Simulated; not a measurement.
**C2H7Ga: geometry relaxation**

System: C2H7Ga.
Method: RKS LDA/def2-SVP.

The input holds or restrains some coordinates. It belongs to a series of runs on one base structure; here: pulled along the bonds that form and break, towards end B. Figures and captions count atoms from 1; the log counts them from 0 in places.

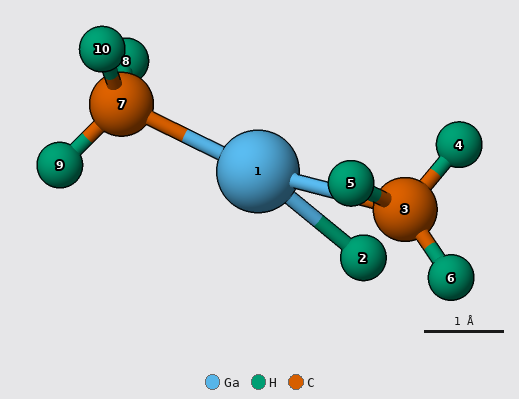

**Figure 1.** The starting structure (ball-and-stick view, seen at a tilt; atoms are numbered from 1 in the order of the input). Sticks mark near contacts. Bond lengths as drawn: C–Ga 1.98 to 2.18 Å, C–H 1.11 Å and Ga–H 1.77 Å.

### Input file
```yaml
crystal:
  periodic: [false, false, false]
  atoms:
    - { symbol: Ga, position_ang: [0.0, 0.0, 0.0] }
    - { symbol: H, position_ang: [1.0314, 0.0, 1.4384] }
    - { symbol: C, position_ang: [2.1439, 0.0, 0.3949] }
    - { symbol: H, position_ang: [2.4735, -1.0462, 0.2247] }
    - { symbol: H, position_ang: [2.0074, 0.508, -0.5825] }
    - { symbol: H, position_ang: [2.9135, 0.5381, 0.9867] }
    - { symbol: C, position_ang: [-1.7147, 0.0, -0.99] }
    - { symbol: H, position_ang: [-2.2748, -0.9305, -0.7608] }
    - { symbol: H, position_ang: [-2.3188, 0.8797, -0.6846] }
    - { symbol: H, position_ang: [-1.513, 0.0508, -2.0803] }
basis:
  gaussian: { orbitals: def2-SVP }
hamiltonian:
  xc: lda
relax:
  f_tol: 0.15
  max_steps: 25
  restrain:
    - { distance: [1, 2], at: 1.11, k: 30.0 }
    - { distance: [0, 1], at: 2.77, k: 30.0 }
    - { distance: [0, 2], at: 3.18, k: 30.0 }
```

Run as:
```bash
dft run input.yaml --threads 2 --pin off --max-ram 3072MiB --backend cpu --events-out ev --progress --plain --runs-dir out
```

### What the program printed
```
The last accepted step is kept in [file] (removed where the run ends without a failure and the disk answers)
Engine: dft, x86_64-unknown-linux-gnu
Functional definition: SPW92
  exchange = slater_x
  correlation = pw_c
1077 factors; their error is unknown
mean field evaluation 1: about -54430.7222 eV, gradient 8.8e1 eV
mean field evaluation 2: about -54390.6200 eV, gradient 1.3e2 eV
mean field evaluation 4: about -54442.4719 eV, gradient 3.9e1 eV
mean field evaluation 8: about -54447.3049 eV, gradient 1.6e1 eV
mean field evaluation 16: about -54448.9077 eV, gradient 1.4e-3 eV
mean field evaluation 32: about -54447.7913 eV, gradient 8.4e0 eV
mean field -54448.86573594 eV, -2000.9589090289 hartree, gradient 1.6e-5 eV, S^2 0.000000; 4 other end points of the search recorded, 0 dependent functions left out
the calculation of the forces begins
reference -54448.86577000 eV, -2000.9589102807 hartree; 25, 25 occupied and 70, 70 virtual orbitals, 1077 factors
relax step   1: F+E_penalty+E_count = -54448.86573594 eV  Δ(F+E_penalty+E_count) = +0.000e0 eV  max|allowed force component| = 4.258e0 eV/Å  E_restraint = 32.58916825 eV  max|allowed force component, restraints' pulls added| = 4.950e1 eV/Å  Δτ_max = 0.0000 Å  (143 SCF iters, accepted)
  distance H 1 - C 2 = 1.5253 Å
  distance Ga 0 - H 1 = 1.7700 Å
  distance Ga 0 - C 2 = 2.1800 Å
these checks for a lower state are left out or cut short: starts, cluster_reference, orbital_swaps, neighbouring_geometries, increment
1077 factors; their error is unknown
mean field -54449.36435145 eV, -2000.9772328111 hartree, gradient 1.1e-5 eV, S^2 0.000000; 0 other end points of the search recorded, 0 dependent functions left out
[... from here on the field's lines of each further geometry are left out, up to the last ...]
relax step   2: F+E_penalty+E_count = -54449.36435145 eV  Δ(F+E_penalty+E_count) = -4.986e-1 eV  max|allowed force component| = 3.741e0 eV/Å  E_restraint = 18.03048012 eV  max|allowed force component, restraints' pulls added| = 3.601e1 eV/Å  Δτ_max = 0.1965 Å  (42 SCF iters, accepted)
relax step   3: F+E_penalty+E_count = -54449.45303877 eV  Δ(F+E_penalty+E_count) = -8.869e-2 eV  max|allowed force component| = 6.928e0 eV/Å  E_restraint = 7.17279547 eV  max|allowed force component, restraints' pulls added| = 1.723e1 eV/Å  Δτ_max = 0.1948 Å  (34 SCF iters, accepted)
relax step   4: F+E_penalty+E_count = -54450.15609590 eV  Δ(F+E_penalty+E_count) = -7.031e-1 eV  max|allowed force component| = 7.477e0 eV/Å  E_restraint = 1.57560474 eV  max|allowed force component, restraints' pulls added| = 6.505e0 eV/Å  Δτ_max = 0.1949 Å  (27 SCF iters, accepted)
relax step   5: F+E_penalty+E_count = -54451.87690613 eV  Δ(F+E_penalty+E_count) = -1.721e0 eV  max|allowed force component| = 2.990e0 eV/Å  E_restraint = 0.03887103 eV  max|allowed force component, restraints' pulls added| = 2.188e0 eV/Å  Δτ_max = 0.1978 Å  (32 SCF iters, accepted)
relax step   6: F+E_penalty+E_count = -54452.65159398 eV  Δ(F+E_penalty+E_count) = -7.747e-1 eV  max|allowed force component| = 1.058e0 eV/Å  E_restraint = 0.00780141 eV  max|allowed force component, restraints' pulls added| = 1.509e0 eV/Å  Δτ_max = 0.1943 Å  (29 SCF iters, accepted)
relax step   7: F+E_penalty+E_count = -54452.91386123 eV  Δ(F+E_penalty+E_count) = -2.623e-1 eV  max|allowed force component| = 4.597e-1 eV/Å  E_restraint = 0.03206706 eV  max|allowed force component, restraints' pulls added| = 1.397e0 eV/Å  Δτ_max = 0.1928 Å  (27 SCF iters, accepted)
relax step   8: F+E_penalty+E_count = -54452.94493353 eV  Δ(F+E_penalty+E_count) = -3.107e-2 eV  max|allowed force component| = 2.850e-1 eV/Å  E_restraint = 0.00282334 eV  max|allowed force component, restraints' pulls added| = 4.084e-1 eV/Å  Δτ_max = 0.2000 Å  (27 SCF iters, accepted)
relax step   9: F+E_penalty+E_count = -54452.97746889 eV  Δ(F+E_penalty+E_count) = -3.254e-2 eV  max|allowed force component| = 3.945e-1 eV/Å  E_restraint = 0.00120054 eV  max|allowed force component, restraints' pulls added| = 1.217e-1 eV/Å  Δτ_max = 0.1999 Å  (28 SCF iters, accepted)
relax step  10: F+E_penalty+E_count = -54453.00012550 eV  Δ(F+E_penalty+E_count) = -2.266e-2 eV  max|allowed force component| = 3.092e-1 eV/Å  E_restraint = 0.01002565 eV  max|allowed force component, restraints' pulls added| = 6.966e-1 eV/Å  Δτ_max = 0.1973 Å  (27 SCF iters, accepted)
relax step  11: F+E_penalty+E_count = -54453.01796465 eV  Δ(F+E_penalty+E_count) = -1.784e-2 eV  max|allowed force component| = 2.438e-1 eV/Å  E_restraint = 0.00072600 eV  max|allowed force component, restraints' pulls added| = 9.395e-2 eV/Å  Δτ_max = 0.1017 Å  (27 SCF iters, accepted)
relax step  12: F+E_penalty+E_count = -54453.04786240 eV  Δ(F+E_penalty+E_count) = -2.990e-2 eV  max|allowed force component| = 1.752e-1 eV/Å  E_restraint = 0.00558829 eV  max|allowed force component, restraints' pulls added| = 5.730e-1 eV/Å  Δτ_max = 0.1997 Å  (28 SCF iters, accepted)
relax step  13: F+E_penalty+E_count = -54453.06727330 eV  Δ(F+E_penalty+E_count) = -1.941e-2 eV  max|allowed force component| = 3.106e-1 eV/Å  E_restraint = 0.00349384 eV  max|allowed force component, restraints' pulls added| = 4.634e-1 eV/Å  Δτ_max = 0.1987 Å  (26 SCF iters, accepted)
relax step  14: F+E_penalty+E_count = -54453.08265928 eV  Δ(F+E_penalty+E_count) = -1.539e-2 eV  max|allowed force component| = 8.920e-2 eV/Å  E_restraint = 0.00000800 eV  max|allowed force component, restraints' pulls added| = 1.036e-1 eV/Å  Δτ_max = 0.0995 Å  (26 SCF iters, accepted)
relax step  15: F+E_penalty+E_count = -54453.09860246 eV  Δ(F+E_penalty+E_count) = -1.594e-2 eV  max|allowed force component| = 1.305e-1 eV/Å  E_restraint = 0.00203389 eV  max|allowed force component, restraints' pulls added| = 4.527e-1 eV/Å  Δτ_max = 0.1951 Å  (27 SCF iters, accepted)
relax step  16: F+E_penalty+E_count = -54453.10246701 eV  Δ(F+E_penalty+E_count) = -3.865e-3 eV  max|allowed force component| = 1.472e-1 eV/Å  E_restraint = 0.00024699 eV  max|allowed force component, restraints' pulls added| = 1.687e-1 eV/Å  Δτ_max = 0.1549 Å  (26 SCF iters, accepted)
the calculation of the forces begins
reference -54453.10734244 eV, -2001.1147851928 hartree; 25, 25 occupied and 70, 70 virtual orbitals, 1077 factors
relax step  17: F+E_penalty+E_count = -54453.10730911 eV  Δ(F+E_penalty+E_count) = -4.842e-3 eV  max|allowed force component| = 1.229e-1 eV/Å  E_restraint = 0.00007733 eV  max|allowed force component, restraints' pulls added| = 1.229e-1 eV/Å  Δτ_max = 0.1019 Å  (25 SCF iters, accepted)
  distance H 1 - C 2 = 1.1107 Å
  distance Ga 0 - H 1 = 2.7689 Å
  distance Ga 0 - C 2 = 3.1781 Å
1077 factors; their error is unknown
mean field evaluation 160: about -54437.5953 eV, gradient 8.1e1 eV
```

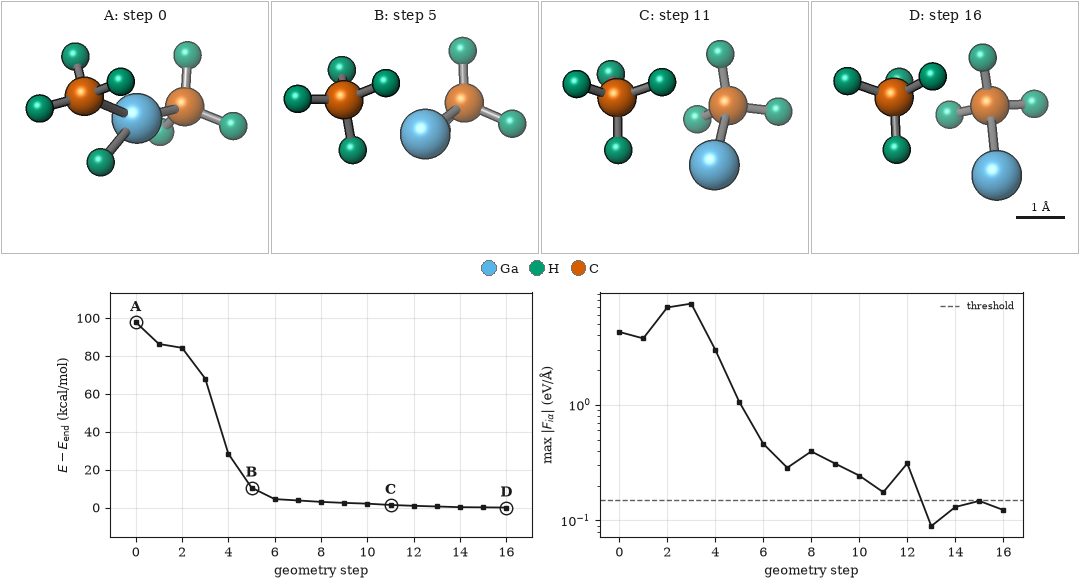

**Figure 2.** Frames of the restrained relaxation (ball-and-stick view, seen at an oblique angle) above the curves, on which the letters mark them (the first geometry is step 0 here and step 1 in the log).

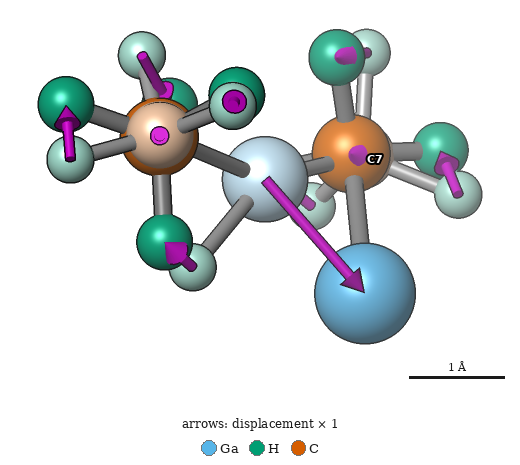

**Figure 3.** Start (faint) and end (solid) with the displacements as pink arrows, at true length (ball-and-stick view, seen at an oblique angle). The two geometries are laid on each other by the best rigid fit. The energy falls by 97.8 kcal/mol in 16 geometry steps. Largest force component: 4.3 eV/Å at the start, 0.12 eV/Å at the end. Ga1 moves most after the best rigid fit: 1.60 Å. Largest moves by element: Ga 1.60 Å, H 1.01 Å, C 0.29 Å. Among the contacts that change: Ga1–H2 1.770 → 2.769 Å, Ga1–C3 2.180 → 3.178 Å, H2–C3 1.525 → 1.111 Å, Ga1–C7 1.980 → 2.024 Å. New bonds form: H2–C3 (1.53 → 1.11 Å). Bonds break: Ga1–C3 (2.18 → 3.18 Å), Ga1–H2 (1.77 → 2.77 Å). Among the angles that change: Ga1–C7–H10 109.5° → 113.2°, H8–C7–H9 109.4° → 107.3°. (Atoms are counted from 1 in the order of the input.)

```
mean field -54453.10730911 eV, -2001.1147839681 hartree, gradient 1.6e-5 eV, S^2 0.000000; 1 other end points of the search recorded, 0 dependent functions left out
the calculation of the forces begins
reference -54453.10734244 eV, -2001.1147851928 hartree; 25, 25 occupied and 70, 70 virtual orbitals, 1077 factors
Total energy: -54453.10734244 eV, -2001.1147851928 hartree
Atom 0 at    -1.034815    -0.762515     0.933991 Å, force     0.023045     0.020084    -0.045711 eV/Å
Atom 1 at     1.558189     0.099549     1.381434 Å, force    -0.003825     0.010109     0.012022 eV/Å
Atom 2 at     1.968992     0.095336     0.349556 Å, force    -0.018555     0.017578    -0.062310 eV/Å
Atom 3 at     2.197471    -0.950524     0.058607 Å, force    -0.003944     0.037485    -0.001157 eV/Å
Atom 4 at     1.230160     0.526262    -0.359669 Å, force     0.041243    -0.030114     0.039569 eV/Å
Atom 5 at     2.898101     0.702163     0.322258 Å, force    -0.055288    -0.036727     0.013093 eV/Å
Atom 6 at    -1.443229    -0.036585    -0.910219 Å, force    -0.043143     0.012046    -0.068080 eV/Å
Atom 7 at    -2.373276    -0.518293    -1.305997 Å, force     0.122945     0.071016     0.045414 eV/Å
Atom 8 at    -1.629230     1.066232    -0.875744 Å, force     0.032899    -0.114532    -0.007884 eV/Å
Atom 9 at    -0.623963    -0.221724    -1.647717 Å, force    -0.095378     0.013056     0.075044 eV/Å
Dipole moment:     0.080748     0.086617    -0.158194 e Å
```

### Trajectory as extended XYZ (Å, eV, eV/Å), 11 of the 17 frames kept, from step=1 to step=17
```
10
Properties=species:S:1:pos:R:3:forces:R:3 step=1 energy=-54448.86574
Ga    0.0000    0.0000    0.0000   -2.5179   0.1403   4.2577
H     1.0314    0.0000    1.4384    0.0903   0.0572  -2.0941
C     2.1439    0.0000    0.3949    1.5998  -0.7465   0.9400
H     2.4735   -1.0462    0.2247    0.1083  -0.1420  -0.1459
H     2.0074    0.5080   -0.5825    0.0920   0.5183  -0.4769
H     2.9135    0.5381    0.9867    0.1583   0.2588  -0.2563
C    -1.7147    0.0000   -0.9900    0.4395  -0.0762  -2.3549
H    -2.2748   -0.9305   -0.7608    0.2689  -0.1118   0.2149
H    -2.3188    0.8797   -0.6846    0.3481   0.1091   0.2916
H    -1.5130    0.0508   -2.0803   -0.5873  -0.0072  -0.3761
10
Properties=species:S:1:pos:R:3:forces:R:3 step=3 energy=-54449.45304
Ga   -0.3505   -0.0042   -0.1734    5.9746  -0.4338   4.9332
H     1.2997   -0.0009    1.4783    2.7834  -0.0220  -3.5384
C     2.2540   -0.0020    0.5284   -4.4151  -0.8836  -0.4780
H     2.4765   -1.0504    0.2314    0.2402  -0.0346   0.5318
H     2.0026    0.5003   -0.5495   -0.0279  -0.6468   2.6521
H     2.9557    0.5551    1.0014    3.8509   1.8194   1.5026
C    -1.7671    0.0014   -1.0308   -6.9278   0.1449  -4.4480
H    -2.2790   -0.9344   -0.7614   -0.4753  -0.3033  -0.1139
H    -2.3239    0.8837   -0.6852   -0.5776   0.3259  -0.1200
H    -1.5195    0.0512   -2.0925   -0.4255   0.0338  -0.9214
10
Properties=species:S:1:pos:R:3:forces:R:3 step=4 energy=-54450.15610
Ga   -0.4932   -0.0156   -0.2119    7.4773  -0.4137   5.6343
H     1.4939   -0.0003    1.4631    0.9705  -0.0638  -2.2604
C     2.3074   -0.0098    0.5992   -3.3609  -0.2743  -1.7379
H     2.4870   -1.0507    0.2457    0.5169   0.0258   0.6837
H     2.0082    0.4845   -0.4859    0.1426  -0.6264   2.8367
H     3.0355    0.5855    1.0302    3.1201   1.1103   0.8152
C    -1.8804    0.0033   -1.0972   -6.5051   0.1662  -4.4256
H    -2.3112   -0.9454   -0.7742   -0.8629  -0.5119  -0.2060
H    -2.3581    0.8960   -0.6970   -0.9620   0.5441  -0.1734
H    -1.5406    0.0525   -2.1254   -0.5366   0.0437  -1.1667
10
Properties=species:S:1:pos:R:3:forces:R:3 step=6 energy=-54452.65159
Ga   -0.6584   -0.1029    0.0805    0.6816  -0.1709   1.0578
H     1.7484    0.0238    1.4701    0.1348  -0.0121  -0.4050
C     2.4891    0.0099    0.6321   -0.4461   0.0137   0.3990
H     2.6458   -1.0495    0.3357    0.3633   0.1103   0.2003
H     2.0378    0.5086   -0.2489   -0.0116   0.2090   0.0750
H     3.3758    0.5722    0.9790    0.3743  -0.2536  -0.2393
C    -2.0568    0.0096   -1.2316   -0.0300  -0.0538   0.1723
H    -2.5679   -0.9445   -0.9546   -0.3366   0.1886  -0.4211
H    -2.5917    0.9101   -0.8558   -0.3562  -0.0658  -0.4075
H    -1.6737    0.0624   -2.2599   -0.3733   0.0346  -0.4315
10
Properties=species:S:1:pos:R:3:forces:R:3 step=7 energy=-54452.91386
Ga   -0.6616   -0.1657    0.2537   -0.3842  -0.0462  -0.1130
H     1.8193    0.0696    1.5142    0.2909   0.0060  -0.2182
C     2.5274    0.0308    0.6508    0.2572   0.3576   0.3666
H     2.6472   -1.0254    0.3445   -0.0001  -0.0593  -0.0570
H     2.0776    0.6170   -0.1848    0.1784  -0.0743   0.1061
H     3.5279    0.4613    0.9376   -0.4597  -0.1777  -0.1966
C    -2.0372   -0.0022   -1.2306   -0.3689  -0.1624   0.2970
H    -2.6976   -0.9087   -1.0661    0.2872   0.2988  -0.1804
H    -2.6921    0.8751   -0.9606    0.2414  -0.1674  -0.2050
H    -1.7625    0.0483   -2.3121   -0.0424   0.0248   0.2005
10
Properties=species:S:1:pos:R:3:forces:R:3 step=9 energy=-54452.97747
Ga   -0.7026   -0.4227    0.4088   -0.3945  -0.0491  -0.0928
H     1.7822    0.1811    1.4859    0.1335   0.0028   0.0372
C     2.4391    0.0798    0.5995    0.0581   0.0482  -0.0334
H     2.3970   -0.9731    0.2564    0.0196  -0.0092   0.0090
H     2.0550    0.7413   -0.2039    0.0172   0.0171  -0.0372
H     3.4868    0.3617    0.8322   -0.0209  -0.0008   0.0128
C    -1.9706   -0.0394   -1.1376    0.1088  -0.0018   0.0413
H    -2.7347   -0.8553   -1.1664    0.0435   0.0593   0.0082
H    -2.5147    0.9242   -0.9860    0.0300  -0.0587   0.0120
H    -1.4891    0.0024   -2.1424    0.0048  -0.0079   0.0430
10
Properties=species:S:1:pos:R:3:forces:R:3 step=11 energy=-54453.01796
Ga   -0.7946   -0.5142    0.5722   -0.2438  -0.0549  -0.0038
H     1.7398    0.1617    1.4691    0.0749   0.0170  -0.0076
C     2.3348    0.0851    0.5367    0.0805   0.0459   0.0092
H     2.3320   -0.9722    0.2054   -0.0014  -0.0131  -0.0144
H     1.8841    0.7260   -0.2488   -0.0127  -0.0027  -0.0166
H     3.3796    0.4158    0.7134   -0.0274  -0.0011  -0.0053
C    -1.8565   -0.0380   -1.0866    0.0801  -0.0129   0.0940
H    -2.6627   -0.7988   -1.2143    0.0033   0.0089   0.0056
H    -2.3485    0.9560   -0.9769    0.0011   0.0049   0.0028
H    -1.2595   -0.0215   -2.0237    0.0454   0.0081  -0.0638
10
Properties=species:S:1:pos:R:3:forces:R:3 step=12 energy=-54453.04786
Ga   -0.8735   -0.5829    0.7083   -0.1752   0.0121  -0.1281
H     1.7013    0.1523    1.4530    0.0708   0.0293  -0.1010
C     2.2443    0.0870    0.4843    0.0645   0.0875   0.0520
H     2.2710   -0.9751    0.1685   -0.0067   0.0024  -0.0302
H     1.7339    0.7025   -0.2887    0.0117  -0.0636   0.0603
H     3.2851    0.4595    0.6106   -0.1170  -0.0313  -0.0198
C    -1.7479   -0.0332   -1.0473    0.1272  -0.0662   0.0959
H    -2.5746   -0.7587   -1.2445    0.0443   0.0289  -0.0130
H    -2.2130    0.9761   -0.9575    0.0222   0.0036  -0.0023
H    -1.0782   -0.0275   -1.9401   -0.0417  -0.0028   0.0863
10
Properties=species:S:1:pos:R:3:forces:R:3 step=14 energy=-54453.08266
Ga   -0.9517   -0.6244    0.8323   -0.0633  -0.0197   0.0063
H     1.6510    0.1163    1.4255    0.0329  -0.0191   0.0086
C     2.1241    0.0741    0.4225   -0.0892   0.0144  -0.0542
H     2.2531   -0.9857    0.1235    0.0166   0.0103   0.0326
H     1.4756    0.5860   -0.3193    0.0106   0.0102  -0.0104
H     3.1090    0.5810    0.4525    0.0038  -0.0037  -0.0108
C    -1.6148   -0.0225   -0.9803    0.0733   0.0208   0.0417
H    -2.4506   -0.6881   -1.2993   -0.0032   0.0065   0.0001
H    -2.0123    1.0187   -0.9367    0.0062  -0.0199  -0.0001
H    -0.8349   -0.0555   -1.7741    0.0122   0.0003  -0.0137
10
Properties=species:S:1:pos:R:3:forces:R:3 step=15 energy=-54453.09860
Ga   -1.0111   -0.7079    0.9147   -0.0135   0.0445  -0.1031
H     1.5916    0.1386    1.3894    0.0016   0.0001  -0.0010
C     2.0302    0.0805    0.3708   -0.0940   0.0024  -0.0535
H     2.1834   -0.9839    0.1024    0.0163   0.0044   0.0115
H     1.3485    0.5515   -0.3680    0.0005  -0.0091   0.0243
H     3.0004    0.6142    0.3579    0.0265   0.0007   0.0073
C    -1.5092   -0.0223   -0.9299    0.0462  -0.0375  -0.0502
H    -2.3585   -0.6345   -1.3279    0.1239   0.0841   0.0354
H    -1.8558    1.0391   -0.8931    0.0230  -0.0669   0.0202
H    -0.6711   -0.0754   -1.6699   -0.1305  -0.0227   0.1091
10
Properties=species:S:1:pos:R:3:forces:R:3 step=17 energy=-54453.10731
Ga   -1.0348   -0.7625    0.9340    0.0230   0.0201  -0.0457
H     1.5582    0.0995    1.3814   -0.0038   0.0101   0.0120
C     1.9690    0.0953    0.3496   -0.0186   0.0176  -0.0623
H     2.1975   -0.9505    0.0586   -0.0039   0.0375  -0.0012
H     1.2302    0.5263   -0.3597    0.0412  -0.0301   0.0396
H     2.8981    0.7022    0.3223   -0.0553  -0.0367   0.0131
C    -1.4432   -0.0366   -0.9102   -0.0431   0.0120  -0.0681
H    -2.3733   -0.5183   -1.3060    0.1229   0.0710   0.0454
H    -1.6292    1.0662   -0.8757    0.0329  -0.1145  -0.0079
H    -0.6240   -0.2217   -1.6477   -0.0954   0.0131   0.0750
```

### Key numbers

- outcome: converged under the restraints of the input
- total energy: −54453.1073 eV
- mean-field energy: −54453.1073 eV
- largest force (length of the vector) at the end, held atoms and coordinates included: 0.149 eV/Å
- hardware: 2 threads of AMD EPYC (Zen 3), 189 GiB of memory available, shared host
- wall time: 42 s (CPU time 68 s)
- peak memory: 0.14 GiB
